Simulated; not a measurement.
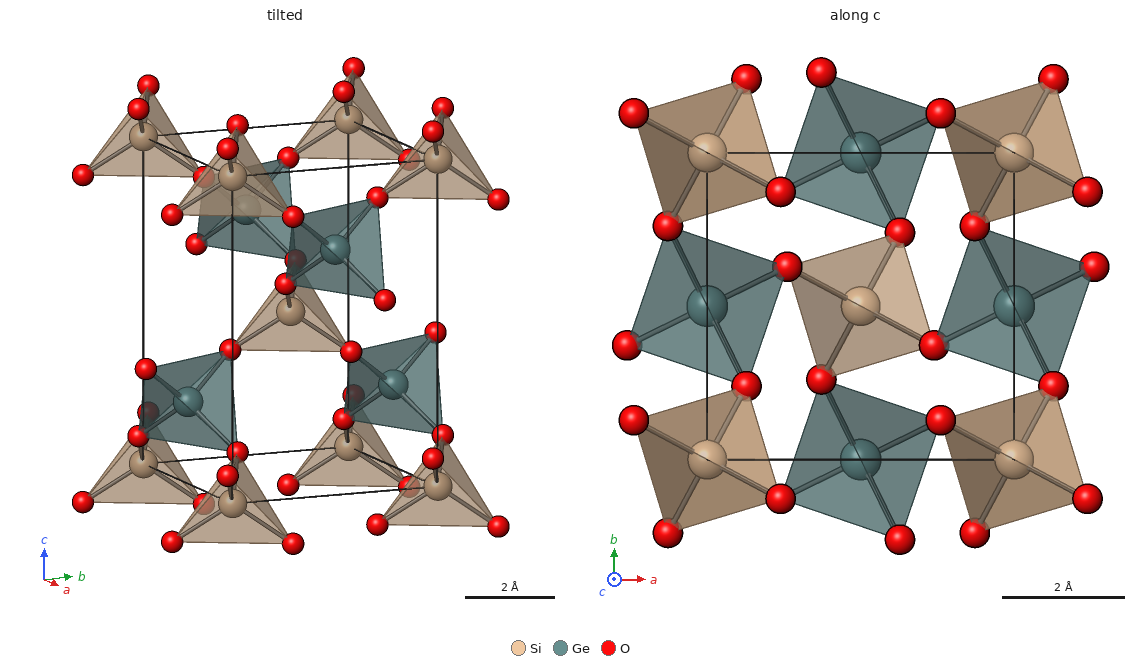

This polyhedral model is shown slightly off an axis and along the c axis. Lines trace the edges of the conventional unit cell. Some atoms of the next cells are drawn as well. Cell: a = 5.04 Å, b = 5.04 Å, c = 7.50 Å, α = 90.00°, β = 90.00°, γ = 90.00°.

The initial geometry was a structure type filled with these elements by a generator (whether the compound takes this form wasn't checked). Earlier steps of the study, as a rule a relaxation of our own, may have changed the cell and positions, so they can lie some per cent off the listed ones. The program was used for an electronic-structure calculation on it.

What is this?

The solid is SiGeO$_{4}$. It belongs to space group I-4 (No. 82) and has a body-centred tetragonal lattice. With Z = 2, the cell contains 2 Si, 2 Ge, 8 O. The polyhedra are GeO4 tetrahedra and SiO4 tetrahedra; they share corners. Si is coordinated by four O in a tetrahedral arrangement at about 1.6 Å. The neighbours of Ge are four O in a tetrahedral arrangement at about 1.8 Å. Each O has one Ge and one Si in a bent arrangement (about 1.8 Å to Ge, 1.6 Å to Si). The bonds build a three-dimensional framework.

Electronic-structure method: DFT PBE, scalar-relativistic, plane waves, PAW. Parameters: a basis cut at 420 eV, k-points about 0.29 Å⁻¹ apart, Gaussian smearing of 0.02 eV, no spin polarisation.

How large a gap does the method give, if there is one?

An insulator at this level, with a gap of 4.62 eV, indirect.

Give the Bader charge of each element.

Si +3.27 e; Ge +2.47 e; O -1.43 e.

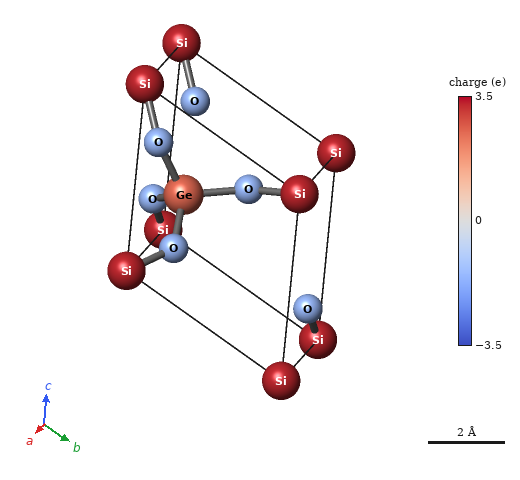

The atoms coloured by those charges. The run's cell of 6 atoms is drawn in a reduced setting, so axes and origin can differ from the first picture.

Has the structure come to rest?

Yes. The largest force is 0.01 eV/Å. The pressure is 0.0 GPa, close to zero.

The PBE single point behind this (6 atoms in its input) took 3.9 min of wall time on one thread of Intel Xeon at 2.5 GHz (Skylake/Cascade Lake), with a peak memory of 0.53 GiB. Launch command: `dft run input.yaml --threads 1 --pin off --max-ram 2560MiB --backend cpu --events-out ev --progress --plain --runs-dir out`. The host was shared, so the time is rough. The program was a development build.
